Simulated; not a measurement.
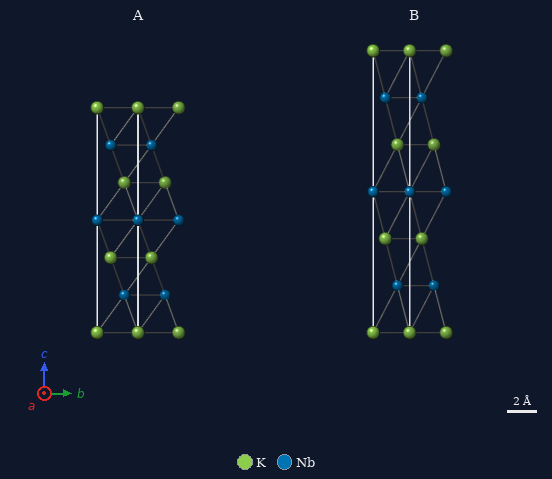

Two geometries of solid KNb (built on the CuPt (L1_1)_166 type), drawn at one scale. One is the start of a relaxation, the other its converged end. A ball-and-stick model of the conventional cell (3 times the calculation's cell), repeated 1 × 2 × 1 with one cell outlined, seen along the a axis. Lengths and directions refer to the drawn axes.

Method: DFT PBE, scalar-relativistic, plane waves, PAW. (plane-wave cutoff 420 eV; k-point mesh 18 × 18 × 18; occupations gaussian; smearing width 0.1 eV; no spin polarisation; cell and atoms relaxed; force threshold 0.01 eV/Å; at most 80 steps)

Which one is relaxed?

Answer. Structure B is the relaxed one. Case: CuPt (L1_1) type (R-3m, No. 166). The atoms keep their places relative to the cell (all moves are under 0.005 Å). Cell: a = b 3.330 → 2.983 Å (−10.4 %), c 15.910 → 19.941 Å (+25.3 %). Volume +0.6 %. Near-neighbour distances that change, for instance: K–Nb 3.275 → 3.743 Å, Nb–Nb 3.330 → 2.983 Å, K–K 3.330 → 2.983 Å. The space group stays R-3m (No. 166). Over 9 accepted moves (11 points after the start) the energy falls by 553 meV per atom. All forces vanish by symmetry, so only the cell relaxes. Pressure: 0.74 GPa at the start and 0.00 GPa at the end. The SCF was repeated twice at an unchanged geometry on a basis and grid sized afresh for the cell, which shifted the energy by 6.0 meV per atom at most. The run took 3.3 min on 1 thread of Intel(R) Xeon(R) Platinum 8488C (Sapphire Rapids), on a shared host, peak memory 0.79 GiB.
